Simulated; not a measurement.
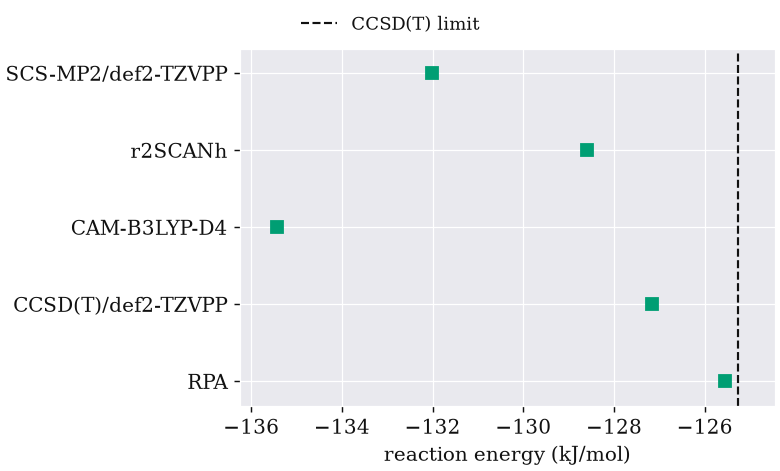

Electronic reaction energy of CH₆AlClSi ([SiH3][CH2][AlH][Cl]) + CH₄O (CO) → CH₄AlClO (C[O][AlH][Cl]) + CH₆Si (C[SiH3]) (SMILES in brackets) at several levels (functionals in def2-TZVPP unless a basis is named), isolated molecules at PBE0-D4 triple-zeta geometries, minima by their frequencies, no zero-point or thermal terms. The line is frozen-core CCSD(T) at the basis limit (MP2 extrapolated from triple and quadruple zeta, plus CCSD(T) less MP2 in a smaller set). RPA holds a correlation term that converges slowly with the basis, so part of the distance to the limit is basis error. No dispersion term is added to r2SCANh. The distance of SCS-MP2/def2-TZVPP and CCSD(T)/def2-TZVPP to the limit includes basis error.

Which level comes closest to the line (CCSD(T) limit), and which misses most?

Closest RPA (−125.6 kJ/mol), against −125.3 kJ/mol; farthest CAM-B3LYP-D4 (−135.4 kJ/mol).

Give the values.

```tsv
level	kJ/mol	less CCSD(T) limit
SCS-MP2/def2-TZVPP	−132.0	−6.7
r2SCANh	−128.6	−3.3
CAM-B3LYP-D4	−135.4	−10.2
CCSD(T)/def2-TZVPP	−127.2	−1.9
RPA	−125.6	−0.3
CCSD(T) limit	−125.3	0.0
```

Caveats: one conformer of each flexible molecule.
